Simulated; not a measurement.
## Molecular dynamics, with input and output: C₂H₇BGeO (part 1 of 4)

- system: C₂H₇BGeO
- method: RKS PBE/def2-SVP

It belongs to a series of runs on one base structure; here: dynamics from the highest image of the converged band. Figures and captions count atoms from 1; the log counts them from 0 in places.

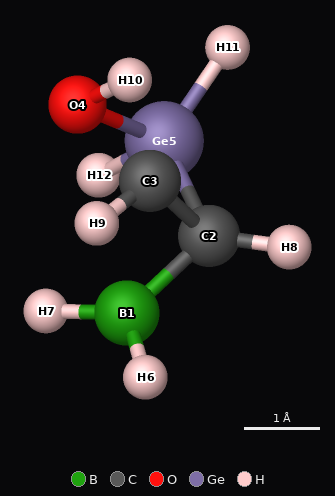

Figure 1. The structure as given in the input (ball-and-stick view, seen at an oblique angle; atoms are numbered from 1 in the order of the input). Sticks mark near contacts.

The input:
```yaml
crystal:
  periodic: [false, false, false]
  atoms:
    - { symbol: B, position_ang: [-1.176988, 0.930408, -0.338557] }
    - { symbol: C, position_ang: [-0.708847, -0.236356, 0.578944] }
    - { symbol: C, position_ang: [0.446212, 0.764615, 0.715985] }
    - { symbol: O, position_ang: [1.581668, 0.076641, -0.37272] }
    - { symbol: Ge, position_ang: [0.45787, -1.480745, -0.356859] }
    - { symbol: H, position_ang: [-1.917774, 1.782105, 0.122856] }
    - { symbol: H, position_ang: [-0.835499, 0.986404, -1.507759] }
    - { symbol: H, position_ang: [-1.217325, -0.529506, 1.514153] }
    - { symbol: H, position_ang: [0.304568, 1.828228, 0.379261] }
    - { symbol: H, position_ang: [1.755314, 0.28846, 0.709936] }
    - { symbol: H, position_ang: [1.220924, -2.595992, 0.412432] }
    - { symbol: H, position_ang: [0.166677, -1.869364, -1.823772] }
basis:
  gaussian: { orbitals: def2-SVP }
hamiltonian:
  xc: pbe
md:
  timestep: 0.5
  n_steps: 200
  ensemble: nve
  temperature: 300.0
  initial_velocities: maxwell_boltzmann
  seed: 6171
```

Launch command:
```bash
dft run input.yaml --threads 2 --pin off --max-ram 3072MiB --backend cpu --events-out ev --progress --plain --runs-dir out
```

Log:
```
Engine: dft, x86_64-unknown-linux-gnu
Functional definition: PBE
  parameter kappa = 0.804
  parameter beta = 0.06672455060314922
  exchange = pbe_x(kappa = kappa, mu = beta*pi^2/3)
  correlation = pbe_c(beta = beta)
1370 factors; their error is unknown
mean field evaluation 1: about -61389.8802 eV, gradient 6.4e1 eV
mean field evaluation 2: about -61351.5004 eV, gradient 1.3e2 eV
mean field evaluation 4: about -61399.1782 eV, gradient 1.6e1 eV
mean field evaluation 8: about -61399.7606 eV, gradient 3.4e-1 eV
mean field evaluation 16: about -61399.6888 eV, gradient 1.6e-3 eV
mean field -61399.68881269 eV, -2256.3969456625 hartree, gradient 5.0e-5 eV, S^2 0.000000; 0 other end points of the search recorded, 0 dependent functions left out
the calculation of the forces begins
reference -61399.68885074 eV, -2256.3969470610 hartree; 32, 32 occupied and 91, 91 virtual orbitals, 1370 factors
md step     0: t =     0.00 fs  T =   300.0 K  F+E_penalty+E_count = -61399.68881269 eV  E_kin = 0.387780 eV  conserved = -61399.30103269 eV  (30 SCF iters)
these checks for a lower state are left out or cut short: starts, cluster_reference, orbital_swaps, neighbouring_geometries, increment
1370 factors; their error is unknown
mean field -61399.68544078 eV, -2256.3968217472 hartree, gradient 9.8e-6 eV, S^2 0.000000; 0 other end points of the search recorded, 0 dependent functions left out
the calculation of the forces begins
reference -61399.68547880 eV, -2256.3968231443 hartree; 32, 32 occupied and 91, 91 virtual orbitals, 1370 factors
md step     1: t =     0.50 fs  T =   297.4 K  F+E_penalty+E_count = -61399.68544078 eV  E_kin = 0.384444 eV  conserved = -61399.30099685 eV  (34 SCF iters)
[... from here on the SCF iterations and repeated set-up lines of each step are left out, up to the last step ...]
md step     2: t =     1.00 fs  T =   289.7 K  F+E_penalty+E_count = -61399.67536036 eV  E_kin = 0.374459 eV  conserved = -61399.30090111 eV  (33 SCF iters)
md step     3: t =     1.50 fs  T =   278.0 K  F+E_penalty+E_count = -61399.66007148 eV  E_kin = 0.359306 eV  conserved = -61399.30076517 eV  (33 SCF iters)
md step     4: t =     2.00 fs  T =   263.9 K  F+E_penalty+E_count = -61399.64170600 eV  E_kin = 0.341088 eV  conserved = -61399.30061781 eV  (33 SCF iters)
md step     5: t =     2.50 fs  T =   249.2 K  F+E_penalty+E_count = -61399.62258273 eV  E_kin = 0.322095 eV  conserved = -61399.30048753 eV  (34 SCF iters)
md step     6: t =     3.00 fs  T =   235.5 K  F+E_penalty+E_count = -61399.60475116 eV  E_kin = 0.304353 eV  conserved = -61399.30039824 eV  (33 SCF iters)
md step     7: t =     3.50 fs  T =   223.8 K  F+E_penalty+E_count = -61399.58961962 eV  E_kin = 0.289257 eV  conserved = -61399.30036261 eV  (34 SCF iters)
md step     8: t =     4.00 fs  T =   214.6 K  F+E_penalty+E_count = -61399.57775493 eV  E_kin = 0.277375 eV  conserved = -61399.30038029 eV  (33 SCF iters)
md step     9: t =     4.50 fs  T =   207.7 K  F+E_penalty+E_count = -61399.56888697 eV  E_kin = 0.268448 eV  conserved = -61399.30043903 eV  (34 SCF iters)
md step    10: t =     5.00 fs  T =   202.4 K  F+E_penalty+E_count = -61399.56210105 eV  E_kin = 0.261583 eV  conserved = -61399.30051849 eV  (34 SCF iters)
md step    11: t =     5.50 fs  T =   197.7 K  F+E_penalty+E_count = -61399.55615857 eV  E_kin = 0.255563 eV  conserved = -61399.30059537 eV  (34 SCF iters)
md step    12: t =     6.00 fs  T =   192.8 K  F+E_penalty+E_count = -61399.54986687 eV  E_kin = 0.249218 eV  conserved = -61399.30064837 eV  (34 SCF iters)
md step    13: t =     6.50 fs  T =   187.0 K  F+E_penalty+E_count = -61399.54242271 eV  E_kin = 0.241762 eV  conserved = -61399.30066110 eV  (35 SCF iters)
md step    14: t =     7.00 fs  T =   180.3 K  F+E_penalty+E_count = -61399.53367392 eV  E_kin = 0.233049 eV  conserved = -61399.30062454 eV  (33 SCF iters)
md step    15: t =     7.50 fs  T =   173.1 K  F+E_penalty+E_count = -61399.52426029 eV  E_kin = 0.223722 eV  conserved = -61399.30053801 eV  (34 SCF iters)
md step    16: t =     8.00 fs  T =   166.5 K  F+E_penalty+E_count = -61399.51561309 eV  E_kin = 0.215201 eV  conserved = -61399.30041211 eV  (34 SCF iters)
md step    17: t =     8.50 fs  T =   162.1 K  F+E_penalty+E_count = -61399.50979108 eV  E_kin = 0.209525 eV  conserved = -61399.30026628 eV  (31 SCF iters)
md step    18: t =     9.00 fs  T =   161.7 K  F+E_penalty+E_count = -61399.50916020 eV  E_kin = 0.209031 eV  conserved = -61399.30012929 eV  (34 SCF iters)
md step    19: t =     9.50 fs  T =   167.0 K  F+E_penalty+E_count = -61399.51593480 eV  E_kin = 0.215899 eV  conserved = -61399.30003546 eV  (34 SCF iters)
md step    20: t =    10.00 fs  T =   179.2 K  F+E_penalty+E_count = -61399.53164803 eV  E_kin = 0.231631 eV  conserved = -61399.30001680 eV  (34 SCF iters)
md step    21: t =    10.50 fs  T =   198.5 K  F+E_penalty+E_count = -61399.55666929 eV  E_kin = 0.256576 eV  conserved = -61399.30009290 eV  (34 SCF iters)
md step    22: t =    11.00 fs  T =   224.1 K  F+E_penalty+E_count = -61399.58992364 eV  E_kin = 0.289663 eV  conserved = -61399.30026022 eV  (32 SCF iters)
md step    23: t =    11.50 fs  T =   254.1 K  F+E_penalty+E_count = -61399.62897340 eV  E_kin = 0.328490 eV  conserved = -61399.30048322 eV  (32 SCF iters)
md step    24: t =    12.00 fs  T =   286.2 K  F+E_penalty+E_count = -61399.67057730 eV  E_kin = 0.369882 eV  conserved = -61399.30069484 eV  (32 SCF iters)
md step    25: t =    12.50 fs  T =   317.9 K  F+E_penalty+E_count = -61399.71169759 eV  E_kin = 0.410882 eV  conserved = -61399.30081590 eV  (32 SCF iters)
md step    26: t =    13.00 fs  T =   348.0 K  F+E_penalty+E_count = -61399.75064221 eV  E_kin = 0.449842 eV  conserved = -61399.30079985 eV  (32 SCF iters)
md step    27: t =    13.50 fs  T =   376.8 K  F+E_penalty+E_count = -61399.78768054 eV  E_kin = 0.486994 eV  conserved = -61399.30068634 eV  (32 SCF iters)
md step    28: t =    14.00 fs  T =   405.2 K  F+E_penalty+E_count = -61399.82441607 eV  E_kin = 0.523807 eV  conserved = -61399.30060892 eV  (32 SCF iters)
md step    29: t =    14.50 fs  T =   434.2 K  F+E_penalty+E_count = -61399.86189922 eV  E_kin = 0.561189 eV  conserved = -61399.30070991 eV  (32 SCF iters)
md step    30: t =    15.00 fs  T =   462.4 K  F+E_penalty+E_count = -61399.89870723 eV  E_kin = 0.597691 eV  conserved = -61399.30101605 eV  (31 SCF iters)
md step    31: t =    15.50 fs  T =   486.8 K  F+E_penalty+E_count = -61399.93068253 eV  E_kin = 0.629282 eV  conserved = -61399.30140029 eV  (32 SCF iters)
md step    32: t =    16.00 fs  T =   503.7 K  F+E_penalty+E_count = -61399.95278400 eV  E_kin = 0.651104 eV  conserved = -61399.30168000 eV  (32 SCF iters)
md step    33: t =    16.50 fs  T =   510.5 K  F+E_penalty+E_count = -61399.96167142 eV  E_kin = 0.659923 eV  conserved = -61399.30174794 eV  (32 SCF iters)
md step    34: t =    17.00 fs  T =   507.2 K  F+E_penalty+E_count = -61399.95720964 eV  E_kin = 0.655594 eV  conserved = -61399.30161582 eV  (32 SCF iters)
md step    35: t =    17.50 fs  T =   495.8 K  F+E_penalty+E_count = -61399.94224623 eV  E_kin = 0.640875 eV  conserved = -61399.30137085 eV  (32 SCF iters)
md step    36: t =    18.00 fs  T =   479.8 K  F+E_penalty+E_count = -61399.92125696 eV  E_kin = 0.620144 eV  conserved = -61399.30111270 eV  (32 SCF iters)
md step    37: t =    18.50 fs  T =   462.5 K  F+E_penalty+E_count = -61399.89878241 eV  E_kin = 0.597867 eV  conserved = -61399.30091521 eV  (31 SCF iters)
md step    38: t =    19.00 fs  T =   446.7 K  F+E_penalty+E_count = -61399.87824126 eV  E_kin = 0.577424 eV  conserved = -61399.30081758 eV  (32 SCF iters)
md step    39: t =    19.50 fs  T =   433.6 K  F+E_penalty+E_count = -61399.86127779 eV  E_kin = 0.560446 eV  conserved = -61399.30083158 eV  (31 SCF iters)
md step    40: t =    20.00 fs  T =   422.9 K  F+E_penalty+E_count = -61399.84756245 eV  E_kin = 0.546613 eV  conserved = -61399.30094899 eV  (32 SCF iters)
md step    41: t =    20.50 fs  T =   413.0 K  F+E_penalty+E_count = -61399.83494037 eV  E_kin = 0.533798 eV  conserved = -61399.30114198 eV  (32 SCF iters)
md step    42: t =    21.00 fs  T =   401.2 K  F+E_penalty+E_count = -61399.81991533 eV  E_kin = 0.518558 eV  conserved = -61399.30135723 eV  (31 SCF iters)
md step    43: t =    21.50 fs  T =   384.5 K  F+E_penalty+E_count = -61399.79855579 eV  E_kin = 0.497046 eV  conserved = -61399.30151010 eV  (31 SCF iters)
md step    44: t =    22.00 fs  T =   360.8 K  F+E_penalty+E_count = -61399.76789417 eV  E_kin = 0.466401 eV  conserved = -61399.30149289 eV  (32 SCF iters)
md step    45: t =    22.50 fs  T =   329.9 K  F+E_penalty+E_count = -61399.72762920 eV  E_kin = 0.426408 eV  conserved = -61399.30122110 eV  (31 SCF iters)
md step    46: t =    23.00 fs  T =   294.5 K  F+E_penalty+E_count = -61399.68139781 eV  E_kin = 0.380683 eV  conserved = -61399.30071455 eV  (31 SCF iters)
md step    47: t =    23.50 fs  T =   260.2 K  F+E_penalty+E_count = -61399.63643004 eV  E_kin = 0.336278 eV  conserved = -61399.30015216 eV  (31 SCF iters)
md step    48: t =    24.00 fs  T =   232.9 K  F+E_penalty+E_count = -61399.60085862 eV  E_kin = 0.301054 eV  conserved = -61399.29980450 eV  (31 SCF iters)
md step    49: t =    24.50 fs  T =   216.5 K  F+E_penalty+E_count = -61399.57973770 eV  E_kin = 0.279894 eV  conserved = -61399.29984375 eV  (31 SCF iters)
md step    50: t =    25.00 fs  T =   210.7 K  F+E_penalty+E_count = -61399.57251361 eV  E_kin = 0.272314 eV  conserved = -61399.30019956 eV  (32 SCF iters)
md step    51: t =    25.50 fs  T =   211.5 K  F+E_penalty+E_count = -61399.57397495 eV  E_kin = 0.273349 eV  conserved = -61399.30062604 eV  (31 SCF iters)
md step    52: t =    26.00 fs  T =   214.2 K  F+E_penalty+E_count = -61399.57778951 eV  E_kin = 0.276890 eV  conserved = -61399.30089965 eV  (33 SCF iters)
md step    53: t =    26.50 fs  T =   215.8 K  F+E_penalty+E_count = -61399.57984234 eV  E_kin = 0.278899 eV  conserved = -61399.30094380 eV  (33 SCF iters)
md step    54: t =    27.00 fs  T =   215.6 K  F+E_penalty+E_count = -61399.57948859 eV  E_kin = 0.278677 eV  conserved = -61399.30081173 eV  (34 SCF iters)
md step    55: t =    27.50 fs  T =   215.2 K  F+E_penalty+E_count = -61399.57883611 eV  E_kin = 0.278229 eV  conserved = -61399.30060682 eV  (32 SCF iters)
md step    56: t =    28.00 fs  T =   217.2 K  F+E_penalty+E_count = -61399.58117985 eV  E_kin = 0.280758 eV  conserved = -61399.30042201 eV  (32 SCF iters)
md step    57: t =    28.50 fs  T =   223.7 K  F+E_penalty+E_count = -61399.58952066 eV  E_kin = 0.289202 eV  conserved = -61399.30031870 eV  (43 SCF iters)
md step    58: t =    29.00 fs  T =   236.1 K  F+E_penalty+E_count = -61399.60554511 eV  E_kin = 0.305218 eV  conserved = -61399.30032709 eV  (32 SCF iters)
md step    59: t =    29.50 fs  T =   254.3 K  F+E_penalty+E_count = -61399.62910510 eV  E_kin = 0.328655 eV  conserved = -61399.30045017 eV  (32 SCF iters)
md step    60: t =    30.00 fs  T =   276.6 K  F+E_penalty+E_count = -61399.65817223 eV  E_kin = 0.357514 eV  conserved = -61399.30065845 eV  (32 SCF iters)
md step    61: t =    30.50 fs  T =   300.5 K  F+E_penalty+E_count = -61399.68931592 eV  E_kin = 0.388428 eV  conserved = -61399.30088797 eV  (32 SCF iters)
md step    62: t =    31.00 fs  T =   323.1 K  F+E_penalty+E_count = -61399.71872816 eV  E_kin = 0.417679 eV  conserved = -61399.30104884 eV  (32 SCF iters)
md step    63: t =    31.50 fs  T =   342.4 K  F+E_penalty+E_count = -61399.74360945 eV  E_kin = 0.442544 eV  conserved = -61399.30106562 eV  (32 SCF iters)
md step    64: t =    32.00 fs  T =   357.7 K  F+E_penalty+E_count = -61399.76329993 eV  E_kin = 0.462361 eV  conserved = -61399.30093845 eV  (31 SCF iters)
md step    65: t =    32.50 fs  T =   370.2 K  F+E_penalty+E_count = -61399.77926824 eV  E_kin = 0.478490 eV  conserved = -61399.30077846 eV  (32 SCF iters)
md step    66: t =    33.00 fs  T =   381.2 K  F+E_penalty+E_count = -61399.79352027 eV  E_kin = 0.492773 eV  conserved = -61399.30074691 eV  (32 SCF iters)
md step    67: t =    33.50 fs  T =   391.0 K  F+E_penalty+E_count = -61399.80631917 eV  E_kin = 0.505395 eV  conserved = -61399.30092397 eV  (32 SCF iters)
md step    68: t =    34.00 fs  T =   397.6 K  F+E_penalty+E_count = -61399.81510138 eV  E_kin = 0.513880 eV  conserved = -61399.30122136 eV  (31 SCF iters)
md step    69: t =    34.50 fs  T =   397.9 K  F+E_penalty+E_count = -61399.81574781 eV  E_kin = 0.514299 eV  conserved = -61399.30144926 eV  (31 SCF iters)
md step    70: t =    35.00 fs  T =   389.8 K  F+E_penalty+E_count = -61399.80528958 eV  E_kin = 0.503827 eV  conserved = -61399.30146289 eV  (31 SCF iters)
md step    71: t =    35.50 fs  T =   373.5 K  F+E_penalty+E_count = -61399.78399495 eV  E_kin = 0.482748 eV  conserved = -61399.30124700 eV  (32 SCF iters)
md step    72: t =    36.00 fs  T =   351.8 K  F+E_penalty+E_count = -61399.75558190 eV  E_kin = 0.454686 eV  conserved = -61399.30089555 eV  (32 SCF iters)
md step    73: t =    36.50 fs  T =   329.0 K  F+E_penalty+E_count = -61399.72579246 eV  E_kin = 0.425250 eV  conserved = -61399.30054218 eV  (31 SCF iters)
md step    74: t =    37.00 fs  T =   309.5 K  F+E_penalty+E_count = -61399.70033591 eV  E_kin = 0.400036 eV  conserved = -61399.30030023 eV  (31 SCF iters)
md step    75: t =    37.50 fs  T =   296.2 K  F+E_penalty+E_count = -61399.68310478 eV  E_kin = 0.382869 eV  conserved = -61399.30023584 eV  (31 SCF iters)
md step    76: t =    38.00 fs  T =   289.9 K  F+E_penalty+E_count = -61399.67512321 eV  E_kin = 0.374762 eV  conserved = -61399.30036150 eV  (32 SCF iters)
md step    77: t =    38.50 fs  T =   289.1 K  F+E_penalty+E_count = -61399.67435433 eV  E_kin = 0.373713 eV  conserved = -61399.30064120 eV  (31 SCF iters)
md step    78: t =    39.00 fs  T =   290.4 K  F+E_penalty+E_count = -61399.67633187 eV  E_kin = 0.375342 eV  conserved = -61399.30098970 eV  (31 SCF iters)
md step    79: t =    39.50 fs  T =   289.6 K  F+E_penalty+E_count = -61399.67557412 eV  E_kin = 0.374295 eV  conserved = -61399.30127898 eV  (32 SCF iters)
md step    80: t =    40.00 fs  T =   283.4 K  F+E_penalty+E_count = -61399.66764873 eV  E_kin = 0.366285 eV  conserved = -61399.30136355 eV  (31 SCF iters)
md step    81: t =    40.50 fs  T =   271.0 K  F+E_penalty+E_count = -61399.65143640 eV  E_kin = 0.350291 eV  conserved = -61399.30114522 eV  (32 SCF iters)
md step    82: t =    41.00 fs  T =   255.2 K  F+E_penalty+E_count = -61399.63054251 eV  E_kin = 0.329875 eV  conserved = -61399.30066764 eV  (32 SCF iters)
md step    83: t =    41.50 fs  T =   241.6 K  F+E_penalty+E_count = -61399.61246045 eV  E_kin = 0.312300 eV  conserved = -61399.30016037 eV  (32 SCF iters)
md step    84: t =    42.00 fs  T =   236.0 K  F+E_penalty+E_count = -61399.60500518 eV  E_kin = 0.305085 eV  conserved = -61399.29992050 eV  (32 SCF iters)
md step    85: t =    42.50 fs  T =   241.2 K  F+E_penalty+E_count = -61399.61186489 eV  E_kin = 0.311784 eV  conserved = -61399.30008128 eV  (47 SCF iters)
md step    86: t =    43.00 fs  T =   255.4 K  F+E_penalty+E_count = -61399.63062004 eV  E_kin = 0.330120 eV  conserved = -61399.30049973 eV  (32 SCF iters)
md step    87: t =    43.50 fs  T =   273.8 K  F+E_penalty+E_count = -61399.65483115 eV  E_kin = 0.353938 eV  conserved = -61399.30089344 eV  (32 SCF iters)
md step    88: t =    44.00 fs  T =   291.8 K  F+E_penalty+E_count = -61399.67826662 eV  E_kin = 0.377203 eV  conserved = -61399.30106384 eV  (32 SCF iters)
md step    89: t =    44.50 fs  T =   307.2 K  F+E_penalty+E_count = -61399.69802069 eV  E_kin = 0.397032 eV  conserved = -61399.30098856 eV  (32 SCF iters)
md step    90: t =    45.00 fs  T =   320.5 K  F+E_penalty+E_count = -61399.71502709 eV  E_kin = 0.414261 eV  conserved = -61399.30076625 eV  (32 SCF iters)
md step    91: t =    45.50 fs  T =   334.3 K  F+E_penalty+E_count = -61399.73264667 eV  E_kin = 0.432124 eV  conserved = -61399.30052310 eV  (32 SCF iters)
md step    92: t =    46.00 fs  T =   351.5 K  F+E_penalty+E_count = -61399.75469485 eV  E_kin = 0.454335 eV  conserved = -61399.30035978 eV  (32 SCF iters)
md step    93: t =    46.50 fs  T =   374.0 K  F+E_penalty+E_count = -61399.78380501 eV  E_kin = 0.483471 eV  conserved = -61399.30033361 eV  (31 SCF iters)
md step    94: t =    47.00 fs  T =   402.3 K  F+E_penalty+E_count = -61399.82045053 eV  E_kin = 0.519989 eV  conserved = -61399.30046141 eV  (31 SCF iters)
md step    95: t =    47.50 fs  T =   434.7 K  F+E_penalty+E_count = -61399.86265307 eV  E_kin = 0.561937 eV  conserved = -61399.30071644 eV  (31 SCF iters)
md step    96: t =    48.00 fs  T =   468.3 K  F+E_penalty+E_count = -61399.90639512 eV  E_kin = 0.605366 eV  conserved = -61399.30102961 eV  (31 SCF iters)
md step    97: t =    48.50 fs  T =   499.3 K  F+E_penalty+E_count = -61399.94672961 eV  E_kin = 0.645436 eV  conserved = -61399.30129341 eV  (31 SCF iters)
md step    98: t =    49.00 fs  T =   524.6 K  F+E_penalty+E_count = -61399.97945918 eV  E_kin = 0.678067 eV  conserved = -61399.30139249 eV  (31 SCF iters)
md step    99: t =    49.50 fs  T =   542.8 K  F+E_penalty+E_count = -61400.00290012 eV  E_kin = 0.701639 eV  conserved = -61399.30126122 eV  (31 SCF iters)
md step   100: t =    50.00 fs  T =   555.4 K  F+E_penalty+E_count = -61400.01885493 eV  E_kin = 0.717907 eV  conserved = -61399.30094753 eV  (31 SCF iters)
md step   101: t =    50.50 fs  T =   565.7 K  F+E_penalty+E_count = -61400.03189923 eV  E_kin = 0.731282 eV  conserved = -61399.30061695 eV  (31 SCF iters)
md step   102: t =    51.00 fs  T =   577.5 K  F+E_penalty+E_count = -61400.04697527 eV  E_kin = 0.746519 eV  conserved = -61399.30045613 eV  (30 SCF iters)
md step   103: t =    51.50 fs  T =   592.7 K  F+E_penalty+E_count = -61400.06671815 eV  E_kin = 0.766187 eV  conserved = -61399.30053078 eV  (31 SCF iters)
md step   104: t =    52.00 fs  T =   611.0 K  F+E_penalty+E_count = -61400.09049224 eV  E_kin = 0.789751 eV  conserved = -61399.30074098 eV  (30 SCF iters)
md step   105: t =    52.50 fs  T =   630.4 K  F+E_penalty+E_count = -61400.11576454 eV  E_kin = 0.814846 eV  conserved = -61399.30091892 eV  (30 SCF iters)
md step   106: t =    53.00 fs  T =   649.5 K  F+E_penalty+E_count = -61400.14047831 eV  E_kin = 0.839520 eV  conserved = -61399.30095807 eV  (31 SCF iters)
```

Run time: the PBE/def2-SVP dynamics run behind this (12 atoms in its input) took 9.1 min of wall time on 2 threads of AMD EPYC 7R13 (Zen 3), with a peak memory of 0.19 GiB. The host was shared with other jobs. The program was a development build.
